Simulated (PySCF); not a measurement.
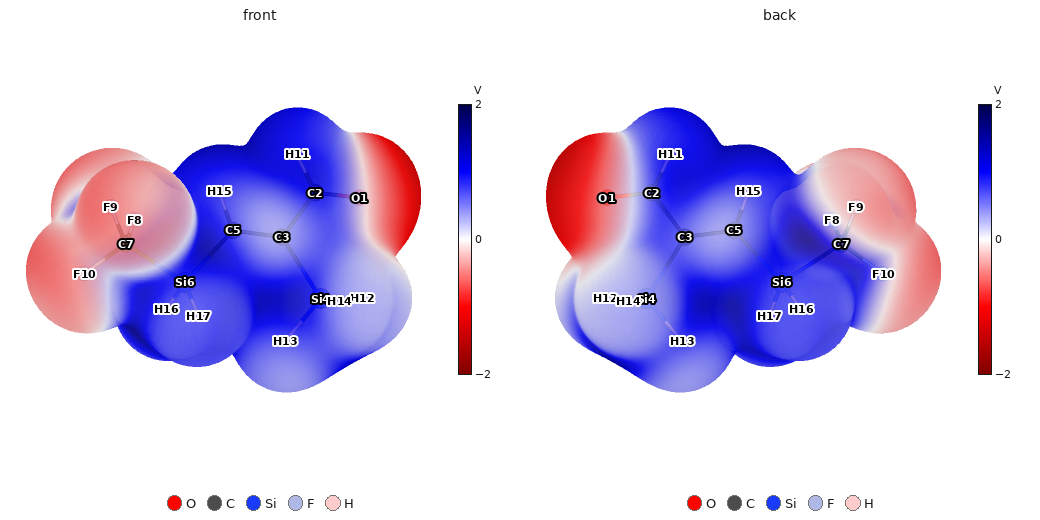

*C₄H₇F₃OSi₂ (SMILES O=C/C([SiH3])=C/[SiH2]C(F)(F)F). The electrostatic potential painted on the density surface at 0.002 e/bohr³, seen from the front and from behind; red is negative and blue positive.*

Geometry: GFN2-xTB.

All numbers below come from PBE0/pcSseg-1, SCF density, gas phase, non-relativistic in PySCF 2.14.0.

```csv
atom,x (Å),y (Å),z (Å)
O,-3.3948,-1.3180,-0.1540
C,-2.2087,-1.4427,-0.3350
C,-1.2731,-0.3518,-0.0639
Si,-2.2250,1.1709,0.5553
C,0.0418,-0.5255,-0.2539
Si,1.3894,0.7476,0.0425
C,3.0224,-0.2940,-0.1985
F,3.1822,-1.2402,0.7510
F,3.0516,-0.9492,-1.3788
F,4.1364,0.4621,-0.1632
H,-1.7776,-2.3898,-0.7130
H,-2.8902,0.8057,1.8006
H,-1.2267,2.2225,0.7850
H,-3.1556,1.5768,-0.4916
H,0.3699,-1.4988,-0.6195
H,1.4690,1.7861,-0.9834
H,1.4821,1.2501,1.4105
```

Which sites attract a positive test charge, and which a negative one?

A positive charge is drawn to the negative regions and a negative charge to the positive ones. The most negative region (about −1.4 V) lies over O1, the most positive (about +1.5 V) over Si4 and Si6. O1 is a likely acceptor of a hydrogen bond.

What dipole moment does the calculation give?

Its dipole moment is 1.17 D.

The PBE0/pcSseg-1 NMR shielding run behind this (17 atoms in its input) took 2.7 min of wall time on one thread of Intel Xeon at 2.5 GHz, with a peak memory of 0.94 GiB. The host was shared, so the time is rough.
